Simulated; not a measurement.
# ScAs5: one candidate of a structure search, part 3 of 4

Aim: relax a trial structure of ScAs5 and see where it ends.

DFT PBE, scalar-relativistic, plane waves, PAW. Earlier steps stand in the parts before.

### 5 Relaxation on the finer mesh

The end of the coarse run is made exact in the group found at a tolerance of 0.06 Å and reduced to its primitive cell.

input.yaml reads:

```yaml
crystal:
  lattice:
    - [4.0630010138, 2.3457747291, 2.6404802034]
    - [-4.0630010138, 2.3457747291, 2.6404802034]
    - [0.0, -4.6915494581, 2.6404802034]
  atoms:
    - { symbol: Sc, position: [0.5, 0.5, 0.5] }
    - { symbol: As, position: [0.1535031263, 0.1535031263, 0.1535031263] }
    - { symbol: As, position: [0.8464968737, 0.8464968737, 0.8464968737] }
    - { symbol: As, position: [0.5, 0.0, 0.5] }
    - { symbol: As, position: [0.5, 0.5, 0.0] }
    - { symbol: As, position: [0.0, 0.5, 0.5] }
basis:
  ecutwfc: 420
kpoints:
  mp_grid: { grid: [6, 6, 6] }
hamiltonian:
  xc: pbe
scf:
  occupations: { method: gaussian, width: 0.1 }
output:
  forces: true
  stress: true
  eigenvalues: true
  write_density: true
  write_potential: true
  elf: true
  volumetric_format: npy
relax:
  adjacent_minimum: "off"
  f_tol: 0.01
  max_steps: 80
  cell: { stress_tol: 0.05 }
```

Launch:

```console
> dft run input.yaml --threads 1 --pin off --max-ram 2560MiB --backend cpu --events-out ev --progress --plain --runs-dir out
```

The program printed:

```text
Warning: RAYON_NUM_THREADS=1 ignored (pool sized by the plan → 1); use --threads N
Engine: dft, aarch64-unknown-linux-gnu
Pseudopotentials: kind: paw
Pseudopotential: Sc, paw, valence charge 11, recommended cutoff 420 eV (normal), Sc.paw
Pseudopotential: As, paw, valence charge 15, recommended cutoff 420 eV (normal), As.paw
Functional definition: PBE
  parameter kappa = 0.804
  parameter beta = 0.06672455060314922
  exchange = pbe_x(kappa = kappa, mu = beta*pi^2/3)
  correlation = pbe_c(beta = beta)
Crystal: 6 atoms, lattice volume = 150.997 Å³
Basis set: ecut = 420 eV, 2919 PW (Γ), exchange–correlation on 72×72×72 points (8 copies of the dense FFT grid, shifted against one another)
Bands: 52, of which v1, the nominal top of the filled ones, is band 43 counted from 1 (42 counted from 0)
Symmetry: 12 space group operations
Space group: R-3m (ITA 166), of the structure as read, at distance tolerance 5.3e-5 Å
k-points: 32 of 216
Non-local potential: Sc, projectors of the file, l = 0: 3, l = 1: 2, l = 2: 3, l = 3: 1
Non-local potential: As, projectors of the file, l = 0: 2, l = 1: 2, l = 2: 3, l = 3: 1
PAW form: soft (Blöchl's): semilocal exchange-correlation on the pseudo side does not see the compensation charge
PAW one-centre angular grid: Sc, 590 points (default); XC on 64 Gauss nodes
PAW one-centre angular grid: As, 590 points (default); XC on 64 Gauss nodes
Initial density: superposition of atomic densities (neutral atoms: chi_scale 0, normalization atom), corrected by the library's trained network
Initial wavefunctions: pseudopotential atomic-orbital guess
Functional: x = pbe(κ = 0.804, μ = 0.2195149727645171), c = pbe(β = 0.06672455060314922)
SCF iter   1: F=—  HF=-26415.837599 eV  |F-HF|=—  |Δ(HF+E_count)|=         —  Δρ=5.52e-3  dr2=9.52e-2  ethr=1.77e-3  ⟨swp⟩=6.1  Hψ=5954  notcnv=0  defer=3
preconditioner: auto → LDOS  [metal: Δε(μ)=0.004 eV  Ē_g=7.562 eV  σ=0.100 eV  W_gap=0.02  n_scr=32 (ndim 8)  ℏωp=16.0 eV  f_vac=0.054  D(μ)=4.96/eV (n_scr^D=32)  β→1.0]
SCF iter   2: F=—  HF=-26415.817236 eV  |F-HF|=—  |Δ(HF+E_count)|=   2.04e-2  Δρ=1.26e-3  dr2=2.19e-3  ethr=1.11e-4  ⟨swp⟩=2.0  Hψ=2329  notcnv=0  defer=73
SCF iter   3: F=—  HF=-26415.817507 eV  |F-HF|=—  |Δ(HF+E_count)|=   2.71e-4  Δρ=5.62e-4  dr2=6.20e-4  ethr=2.55e-6  ⟨swp⟩=2.0  Hψ=2967  notcnv=0  defer=73
SCF iter   4: F=—  HF=-26415.817231 eV  |F-HF|=—  |Δ(HF+E_count)|=   2.77e-4  Δρ=1.07e-4  dr2=1.83e-5  ethr=7.20e-7  ⟨swp⟩=2.0  Hψ=2969  notcnv=0  defer=73
SCF iter   5: F=—  HF=-26415.817192 eV  |F-HF|=—  |Δ(HF+E_count)|=   3.82e-5  Δρ=2.88e-5  dr2=7.18e-7  ethr=2.13e-8  ⟨swp⟩=2.0  Hψ=2934  notcnv=0  defer=73
SCF iter   6: F=-26415.817193 eV  HF=-26415.817193 eV  |F-HF|=2.36e-8  |Δ(HF+E_count)|=   8.44e-7  Δρ=6.50e-6  dr2=6.40e-8  ethr=1.16e-10  ⟨swp⟩=12.7  Hψ=11886  notcnv=0
SCF 1 converged in 6 iterations: F = -26415.817193 eV  dr2 = 6.40e-8
relax step   1: F+E_penalty+E_count = -26415.81719327 eV  Δ(F+E_penalty+E_count) = +0.000e0 eV  max|allowed force component| = 6.562e-2 eV/Å  Δτ_max = 0.0000 Å  P = -0.033 GPa  Ω = 150.997 Å³  (6 SCF iters, dr2 threshold 1.00e-7 eV, accepted)
Crystal: 6 atoms, lattice volume = 150.451 Å³
Basis set: ecut = 420 eV, 2931 PW (Γ), exchange–correlation on 72×72×72 points (8 copies of the dense FFT grid, shifted against one another)
Initial density: handed on by an earlier stage of this run
Initial wavefunctions: those handed on with the density
iter 1 solved again at ethr=1.85e-6 eV; its pass at ethr=3.10e-3 eV (dr2=1.59e-3 eV) is discarded
SCF iter   1: F=—  HF=-26415.821064 eV  |F-HF|=—  |Δ(HF+E_count)|=         —  Δρ=6.62e-4  dr2=1.66e-3  ethr=1.85e-6  ⟨swp⟩=2.1  Hψ=7165  notcnv=0
preconditioner: auto → LDOS  [metal: Δε(μ)=0.023 eV  Ē_g=7.527 eV  σ=0.100 eV  W_gap=0.13  n_scr=32 (ndim 8)  ℏωp=16.0 eV  f_vac=0.044  D(μ)=5.14/eV (n_scr^D=32)  β→1.0]
SCF iter   2: F=—  HF=-26415.820783 eV  |F-HF|=—  |Δ(HF+E_count)|=   2.81e-4  Δρ=2.09e-4  dr2=9.03e-5  ethr=1.85e-6  ⟨swp⟩=2.0  Hψ=2081  notcnv=0
SCF iter   3: F=—  HF=-26415.820755 eV  |F-HF|=—  |Δ(HF+E_count)|=   2.78e-5  Δρ=1.09e-4  dr2=2.78e-5  ethr=1.05e-7  ⟨swp⟩=2.0  Hψ=3044  notcnv=0
SCF iter   4: F=—  HF=-26415.820746 eV  |F-HF|=—  |Δ(HF+E_count)|=   9.41e-6  Δρ=1.59e-5  dr2=7.60e-7  ethr=3.23e-8  ⟨swp⟩=2.0  Hψ=3012  notcnv=0
SCF iter   5: F=-26415.820746 eV  HF=-26415.820746 eV  |F-HF|=3.30e-9  |Δ(HF+E_count)|=   9.32e-9  Δρ=3.70e-6  dr2=2.20e-8  ethr=5.96e-10  ⟨swp⟩=9.1  Hψ=12138  notcnv=0
SCF 2 converged in 5 iterations: F = -26415.820746 eV  dr2 = 2.20e-8
relax step   2: F+E_penalty+E_count = -26415.82074567 eV  Δ(F+E_penalty+E_count) = -3.552e-3 eV  max|allowed force component| = 7.486e-2 eV/Å  Δτ_max = 0.0008 Å  P = +0.093 GPa  Ω = 150.451 Å³  energy of the carried Pulay correction = +6.826e-5 eV  (5 SCF iters, dr2 threshold 5.12e-7 eV, accepted)
Crystal: 6 atoms, lattice volume = 151.633 Å³
iter 1 solved again at ethr=1.11e-5 eV; its pass at ethr=3.10e-3 eV (dr2=9.51e-3 eV) is discarded
SCF iter   1: F=—  HF=-26415.822998 eV  |F-HF|=—  |Δ(HF+E_count)|=         —  Δρ=2.85e-3  dr2=9.29e-3  ethr=1.11e-5  ⟨swp⟩=1.8  Hψ=8880  notcnv=0
preconditioner: auto → LDOS  [metal: Δε(μ)=0.020 eV  Ē_g=7.491 eV  σ=0.100 eV  W_gap=0.11  n_scr=32 (ndim 8)  ℏωp=16.0 eV  f_vac=0.043  D(μ)=6.46/eV (n_scr^D=50)  β→1.0]
SCF iter   2: F=—  HF=-26415.822678 eV  |F-HF|=—  |Δ(HF+E_count)|=   3.21e-4  Δρ=8.98e-4  dr2=2.20e-3  ethr=1.08e-5  ⟨swp⟩=2.0  Hψ=3042  notcnv=0
SCF iter   3: F=—  HF=-26415.822182 eV  |F-HF|=—  |Δ(HF+E_count)|=   4.96e-4  Δρ=3.53e-4  dr2=2.59e-4  ethr=2.55e-6  ⟨swp⟩=2.0  Hψ=3019  notcnv=0
SCF iter   4: F=—  HF=-26415.822173 eV  |F-HF|=—  |Δ(HF+E_count)|=   8.16e-6  Δρ=9.17e-5  dr2=1.84e-5  ethr=3.01e-7  ⟨swp⟩=2.0  Hψ=3008  notcnv=0
SCF iter   5: F=—  HF=-26415.822174 eV  |F-HF|=—  |Δ(HF+E_count)|=   2.40e-7  Δρ=2.46e-5  dr2=2.24e-6  ethr=2.15e-8  ⟨swp⟩=2.9  Hψ=3088  notcnv=0
SCF iter   6: F=-26415.822173 eV  HF=-26415.822173 eV  |F-HF|=4.99e-8  |Δ(HF+E_count)|=   4.71e-7  Δρ=5.56e-6  dr2=5.63e-8  ethr=6.09e-10  ⟨swp⟩=10.5  Hψ=14435  notcnv=0
SCF 3 converged in 6 iterations: F = -26415.822173 eV  dr2 = 5.63e-8
relax step   3: F+E_penalty+E_count = -26415.82217320 eV  Δ(F+E_penalty+E_count) = -1.428e-3 eV  max|allowed force component| = 6.046e-2 eV/Å  Δτ_max = 0.0348 Å  P = -0.453 GPa  Ω = 151.633 Å³  energy of the carried Pulay correction = -7.937e-5 eV  (6 SCF iters, dr2 threshold 5.24e-7 eV, accepted)
[... 10 lines left out ...]
relax step   4: F+E_penalty+E_count = -26415.82477124 eV  Δ(F+E_penalty+E_count) = -2.598e-3 eV  max|allowed force component| = 4.843e-2 eV/Å  Δτ_max = 0.0069 Å  P = +0.190 GPa  Ω = 149.738 Å³  energy of the carried Pulay correction = +1.579e-4 eV  (5 SCF iters, dr2 threshold 5.17e-7 eV, accepted)
[... 10 lines left out ...]
relax step   5: F+E_penalty+E_count = -26415.82567180 eV  Δ(F+E_penalty+E_count) = -9.006e-4 eV  max|allowed force component| = 1.993e-2 eV/Å  Δτ_max = 0.0138 Å  P = -0.039 GPa  Ω = 150.244 Å³  energy of the carried Pulay correction = +9.421e-5 eV  (5 SCF iters, dr2 threshold 1.47e-7 eV, accepted)
[... 10 lines left out ...]
relax step   6: F+E_penalty+E_count = -26415.82588011 eV  Δ(F+E_penalty+E_count) = -2.083e-4 eV  max|allowed force component| = 3.537e-3 eV/Å  Δτ_max = 0.0004 Å  P = -0.019 GPa  Ω = 150.306 Å³  energy of the carried Pulay correction = +8.651e-5 eV  (6 SCF iters, dr2 threshold 3.43e-8 eV, accepted)
Initial wavefunctions: pseudopotential atomic-orbital guess (no wavefunctions were taken with the density)
iter 1 solved again at ethr=2.80e-8 eV; its pass at ethr=3.10e-3 eV (dr2=2.40e-5 eV) is discarded
SCF iter   1: F=—  HF=-26415.825823 eV  |F-HF|=—  |Δ(HF+E_count)|=         —  Δρ=2.30e-5  dr2=6.58e-8  ethr=2.80e-8  ⟨swp⟩=3.0  Hψ=9451  notcnv=0
preconditioner: auto → LDOS  [metal: Δε(μ)=0.017 eV  Ē_g=7.529 eV  σ=0.100 eV  W_gap=0.10  n_scr=32 (ndim 8)  ℏωp=16.0 eV  f_vac=0.040  D(μ)=5.84/eV (n_scr^D=44)  β→1.0]
SCF iter   2: F=—  HF=-26415.825832 eV  |F-HF|=—  |Δ(HF+E_count)|=   8.68e-6  Δρ=2.77e-6  dr2=6.24e-9  ethr=7.65e-11  ⟨swp⟩=2.0  Hψ=3060  notcnv=0
SCF iter   3: F=—  HF=-26415.825832 eV  |F-HF|=—  |Δ(HF+E_count)|=   9.21e-9  Δρ=9.87e-7  dr2=7.78e-10  ethr=7.26e-12  ⟨swp⟩=2.0  Hψ=3049  notcnv=0
SCF iter   4: F=—  HF=-26415.825832 eV  |F-HF|=—  |Δ(HF+E_count)|=   2.25e-9  Δρ=2.57e-7  dr2=6.40e-11  ethr=1.00e-12  ⟨swp⟩=2.0  Hψ=3014  notcnv=0
SCF iter   5: F=-26415.825832 eV  HF=-26415.825832 eV  |F-HF|=0.00e0  |Δ(HF+E_count)|=  2.04e-10  Δρ=5.44e-8  dr2=4.53e-12  ethr=1.00e-12  ⟨swp⟩=5.2  Hψ=7157  notcnv=0
SCF 7 converged in 5 iterations: F = -26415.825832 eV  dr2 = 4.53e-12
relax step   7: F+E_penalty+E_count = -26415.82583172 eV  Δ(F+E_penalty+E_count) = +4.839e-5 eV  max|allowed force component| = 3.511e-3 eV/Å  Δτ_max = 0.0000 Å  P = -0.019 GPa  Ω = 150.306 Å³  stress off target by 1.97e-2 GPa  SCF on the basis re-selected at this cell (its energy is not comparable with the rows above)  (5 SCF iters)
basis re-selected at this cell: Δ(F+E_penalty+E_count) = +4.839e-5 eV, ΔP = -0.000 GPa vs the last step (what re-selecting the basis moved, of the pressure what is left beyond the Pulay correction that the steps carried, after the strain that the cell walked since its last selection, with what the two solves' SCF thresholds leave and, on support functions, any second-order correction that the steps lacked; it is no measure of the basis error at this ecutwfc). This SCF's stress stands 1.97e-2 GPa from its target on what of the cell is left free (relax.cell.stress_tol is 5.00e-2 GPa) and its largest allowed force component is 3.51e-3 eV/Å (relax.f_tol is 1.00e-2 eV/Å): within both
SCF converged after 5 iterations
Free energy (F): -26415.825832 eV
Harris-Foulkes:  -26415.825832 eV  (|F-HF|=0.00e0)
Internal energy: -26415.796613 eV  (E = F + TS)
E sigma→0 (E₀):  -26415.811222 eV
Entropy (-TS):   -0.029219 eV (-4.870 meV/atom)
Fermi energy:    7.984240 eV
--- Per-component energies (eV) ---
  E_band       = -1503.499144
  E_kinetic    = 772.184196
  E_local      = -10432.099827  (includes V_loc(G=0)·N_el)
  E_nonlocal   = -3272.389174
  E_hartree    = 5450.805831
  E_xc         = -498.665457
  E_vxc        = -522.719609  (∫ρ·V_xc dr)
  E_paw        = -10127.734018  (= ΣΔE_a)
  E_vpaw       = 1049.913512  (= ΣTr[D̂ρ^β])
  E_aug_tail   = 0.000049  (compensation charges beyond the density's cutoff)
  E_ewald      = -8307.898213
  E_smearing   = -0.029219  (= −TS)
  E_closure    = -0.000000  (closes the sum)
  Σ components = -26415.825832   (vs F -26415.825832, Δ=0.00e0)
--- Forces (eV/Å), atoms counted from 1 ---
  atom   1  Sc    -0.00000000     0.00000000     0.00000000
  atom   2  As     0.00000000     0.00000000     0.00351100
  atom   3  As     0.00000000    -0.00000000    -0.00351100
  atom   4  As    -0.00000000     0.00000000    -0.00000000
  atom   5  As    -0.00000000     0.00000000     0.00000000
  atom   6  As     0.00000000     0.00000000     0.00000000
  max |Σ_I F_I| component: 1.30e-18 eV/Å
--- Stress (GPa, compression-positive) ---
       -0.018081       0.000000       0.000000
        0.000000      -0.018081      -0.000000
       -0.000000      -0.000000      -0.019656
  P = ⅓ Tr σ = -0.0186 GPa (-0.186 kbar)
--- Band table (eV; the first three rows and the last of 32) ---
  k-point 0: bands = ["-41.1423", "-27.9145", "-27.8655", "-27.8655", "-27.8397", "-27.8397", "-27.8290", "-27.8290", "-27.8252", "-27.8252", "-27.8219", "-27.5360", "-27.5320", "-27.5320", "-27.5293", "-27.5293", "-27.5279", "-27.4429", "-27.4411", "-27.4411", "-27.3977", "-27.3977", "-27.3931", "-27.3876", "-27.3863", "-27.3863", "-19.9322", "-19.7964", "-19.7964", "-4.9997", "-2.0430", "-1.9926", "-1.9926", "-1.4889", "4.4417", "4.4417", "4.7654", "5.2142", "5.2142", "7.0137", "7.2242", "8.0415", "8.0415", "8.9494", "8.9494", "9.6659", "9.6659", "9.9293", "10.5392", "10.5392", "10.8742", "10.8742"]
  k-point 1: bands = ["-41.1422", "-27.9146", "-27.8662", "-27.8657", "-27.8394", "-27.8387", "-27.8289", "-27.8289", "-27.8255", "-27.8254", "-27.8218", "-27.5357", "-27.5323", "-27.5321", "-27.5293", "-27.5292", "-27.5280", "-27.4429", "-27.4413", "-27.4411", "-27.3977", "-27.3974", "-27.3934", "-27.3878", "-27.3867", "-27.3863", "-19.9320", "-19.7963", "-19.7961", "-4.8909", "-2.6746", "-1.9869", "-1.7762", "-1.0950", "4.0827", "4.5166", "4.8755", "5.2606", "5.3585", "6.9349", "6.9877", "8.0009", "8.0173", "8.3735", "8.5265", "9.5328", "9.7724", "9.9206", "10.7084", "10.7867", "11.1270", "11.2408"]
  k-point 2: bands = ["-41.1421", "-27.9148", "-27.8676", "-27.8662", "-27.8387", "-27.8367", "-27.8285", "-27.8285", "-27.8262", "-27.8258", "-27.8217", "-27.5351", "-27.5329", "-27.5322", "-27.5293", "-27.5290", "-27.5282", "-27.4427", "-27.4418", "-27.4411", "-27.3977", "-27.3967", "-27.3941", "-27.3885", "-27.3871", "-27.3864", "-19.9317", "-19.7961", "-19.7955", "-4.5772", "-3.3882", "-1.9754", "-1.6708", "-0.6115", "3.6445", "4.6678", "4.9291", "5.4034", "5.4059", "6.6425", "7.2005", "7.3829", "7.5888", "7.8435", "8.1363", "9.3296", "9.6744", "10.5931", "10.6320", "10.8445", "11.3573", "11.4468"]
  k-point 31: bands = ["-41.1417", "-27.9152", "-27.8655", "-27.8655", "-27.8397", "-27.8397", "-27.8289", "-27.8289", "-27.8252", "-27.8252", "-27.8213", "-27.5362", "-27.5321", "-27.5321", "-27.5294", "-27.5284", "-27.5284", "-27.4436", "-27.4418", "-27.4418", "-27.3982", "-27.3959", "-27.3959", "-27.3892", "-27.3892", "-27.3869", "-19.9301", "-19.7940", "-19.7940", "-4.1996", "-2.3885", "-2.3885", "-2.3328", "-0.9199", "3.1705", "3.1705", "3.6785", "5.7746", "5.7746", "5.8605", "7.6826", "8.2500", "8.2500", "8.8726", "8.8726", "9.5458", "10.0981", "10.0981", "10.3149", "12.0579", "12.0579", "13.3329"]
--- Relaxed structure (6 steps of the walk, 6 accepted, 1 SCFs on fresh bases) ---
  F+E_penalty+E_count = -26415.82583172 eV   max|allowed force component| = 3.511e-3 eV/Å   (the final SCF, on the basis selected at the relaxed cell)
  cell:  # Å, volume = 150.3058 Å³
    - [4.0068825620000315, 2.313374725798994, 2.7025377969087256]
    - [-4.0068825620000315, 2.313374725798994, 2.7025377969087256]
    - [8.087498771514114e-33, -4.626749451546813, 2.7025377969525315]
  atoms:
    - { symbol: Sc, position: [0.4999999999999999, 0.4999999999999999, 0.49999999999999983] }
    - { symbol: As, position: [0.15513444996934214, 0.15513444996934214, 0.15513444996934214] }
    - { symbol: As, position: [0.8448655500306578, 0.8448655500306578, 0.8448655500306577] }
    - { symbol: As, position: [0.4999999999999999, -1.1102230246251565e-16, 0.4999999999999999] }
    - { symbol: As, position: [0.4999999999999999, 0.4999999999999999, -5.551115123125783e-17] }
    - { symbol: As, position: [-1.1102230246251565e-16, 0.4999999999999999, 0.4999999999999999] }
```

Run time: 2 min. Hardware: 1 thread of Arm Neoverse V1, shared host; peak memory 0.51 GiB.

Relaxation path:

| step | E - E(step 1) (eV/cell) | largest force component (eV/Å) | pressure (GPa) | volume (Å³) |
| --- | --- | --- | --- | --- |
| 1 | 0.0000 | 0.0656 | -0.03 | 151.00 |
| 2 | -0.0036 | 0.0749 | 0.09 | 150.45 |
| 3 | -0.0050 | 0.0605 | -0.45 | 151.63 |
| 4 | -0.0076 | 0.0484 | 0.19 | 149.74 |
| 5 | -0.0085 | 0.0199 | -0.04 | 150.24 |
| 6 | -0.0087 | 0.0035 | -0.02 | 150.31 |
| 7 | -0.0086 | 0.0035 | -0.02 | 150.31 |

Step 1 is the start. Step 7 repeats the geometry before it on a plane-wave basis chosen anew for that cell, so its energy need not be comparable with the rows above.

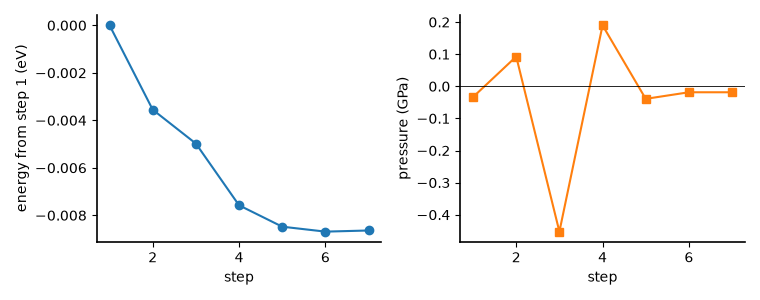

Energy and pressure along the relaxation.

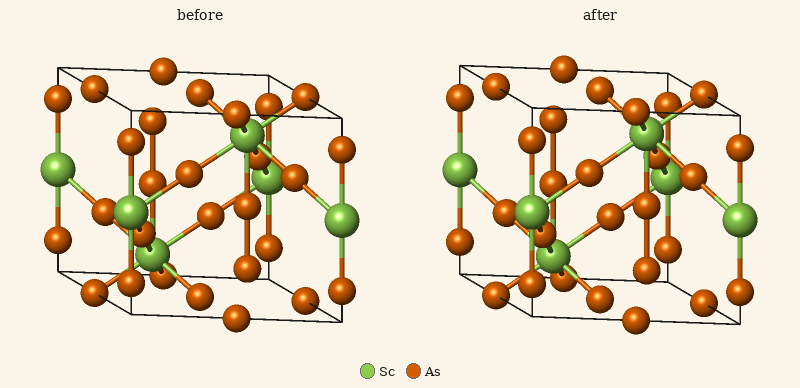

The structure before (left) and after (right) the relaxation, drawn at the same scale.

Lengths and angles in the start's conventional setting:

|  | before | after | change |
| --- | --- | --- | --- |
| a (Å) | 8.126 | 8.014 | -1.4 % |
| b (Å) | 8.126 | 8.014 | -1.4 % |
| c (Å) | 7.921 | 8.108 | +2.4 % |
| volume (Å³/atom) | 25.17 | 25.05 | -0.5 % |
| shortest distance (Å) | 2.432 | 2.516 | +3.4 % |
| space group (0.01 Å) | R-3m | R-3m | same |

The run keeps the 12 symmetry operations of the start, so it could not have lowered the symmetry.

Axes a, b and c in the maps are those of this run's conventional cell (a, b, c = 8.014, 8.014, 8.108 Å).

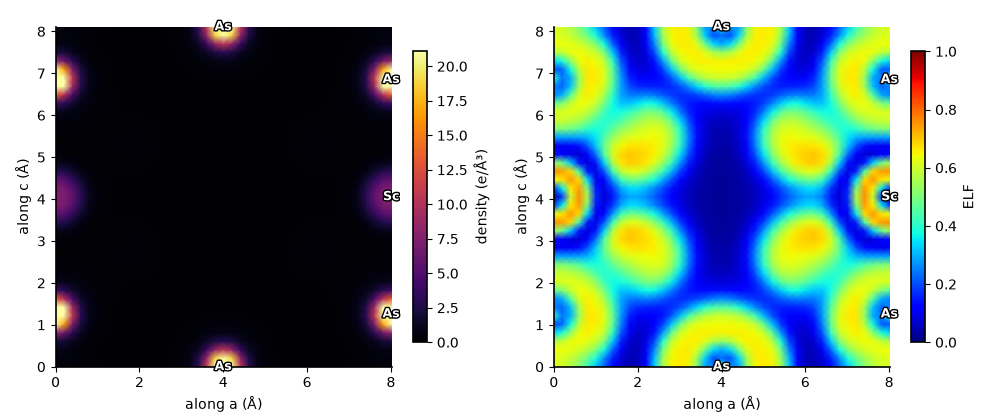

Density (left) and ELF (right) in a lattice plane of the grid's cell (edges 8.01 and 8.11 Å, at 0.000 of the third edge), which holds Sc and As. Only atoms in the plane are labelled; the density scale stops at 21.08 e/Å³. Both are smooth fields of the valence electrons: close to the nuclei they are not physical.

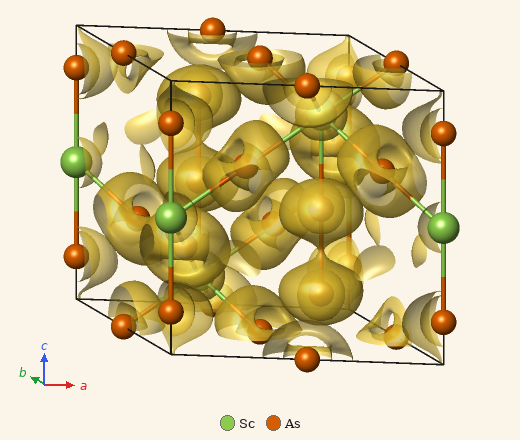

Surface of ELF = 0.61, drawn in one cell.

Outside the cores ELF peaks at 0.78 on the As–Sc line, 1.1 Å from As; 0.67 in the shell around As, 0.9 Å from As.

[end of part 3 of 4]
